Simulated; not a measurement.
# Gate voltage at the highest density: H-CC-Cl chair monolayer

A layer charged from two gates alike needs a voltage that grows with the carrier density; the slope is e over the total capacitance.

How it was computed: unnamed code, plane waves with PAW datasets (the program's set soft_2), PBE-D3(BJ); isolated slab, charged sheets 4.5 Å from the outer atoms behind model barriers, atoms held, Fermi-Dirac smearing of 0.02585 eV. The voltage is that of the gates (their mean) against the layer's Fermi level, from the uncharged case, which has a gap of 0.83 eV.

```tsv
run	added electrons (10¹³ per cm²)	gate voltage (V)
run 1	1.00	0.66
run 2	2.00	0.93
run 3	4.00	1.46
run 4	7.00	2.21
run 5	11.00	?
```

**Question.** What value belongs in the row marked “?”, and how far can the other rows tell?

A least-squares line through the 4 rows shown has slope 0.2581 and intercept 0.4117; no row lies more than 0.02 V off it. The capacitance is 1.602/0.2581 = 6.21 µF/cm², against 3.94 µF/cm² for plates 4.5 Å apart in vacuum on both sides; it is the larger, as where the added charge has its centre outside the outer atoms (not examined here). The intercept is mostly the shift of the Fermi level from inside the gap to the band edge. At 11.00 it gives 0.2581 × 11.00 + 0.4117 = 3.25 V, beyond the rows fitted. Rounding and scatter of the rows alone allow about ±0.040 V there.

The run itself gives 3.17 V: a miss of −0.08 V, or 2.5 % of the value. The capacitance rises a little towards the highest density.

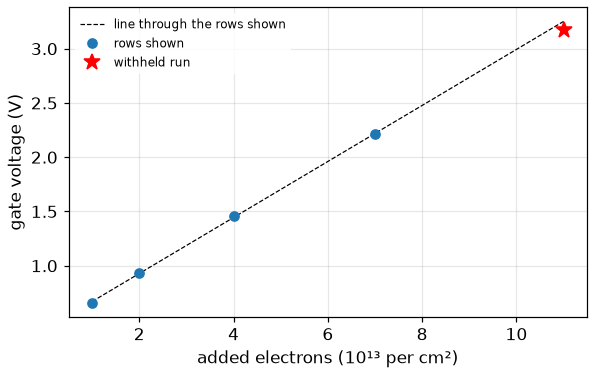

The fit and the withheld run.

Caveats: The gates are model sheets, not atoms, and low densities sample few k-points.

Wall times in the study that this comes from, which may hold more runs than are used here (PBE-D3(BJ), HC2Cl, 4 atoms, cutoff 420 eV), all on 4 threads of Arm Neoverse V1, shared host:

| run | charge | k-mesh | wall time |
| --- | --- | --- | --- |
| cell relaxation | 0 | 18×18×1 | 36 s |
| SCF, bands and DOS | 0 | 66×66×1 | 46 s |
| SCF | -0.00654 | 66×66×1 | 51 s |
| SCF | -0.01308 | 66×66×1 | 52 s |
| SCF | -0.02616 | 66×66×1 | 54 s |
| SCF | -0.045782 | 66×66×1 | 54 s |
| SCF | -0.071942 | 66×66×1 | 54 s |
| SCF, bands and DOS | +0.01308 | 66×66×1 | 53 s |
| SCF, bands and DOS | +0.03924 | 66×66×1 | 51 s |
| relaxation of atoms | +0.03924 | 24×24×1 | 16 s |
| relaxation of atoms | +0.01308 | 24×24×1 | 16 s |

[Logs are printed without paths, hosts, clocks, repeated set-up lines and the standing remarks that a program may print on its own settings, such as how far it seeks lower states.]
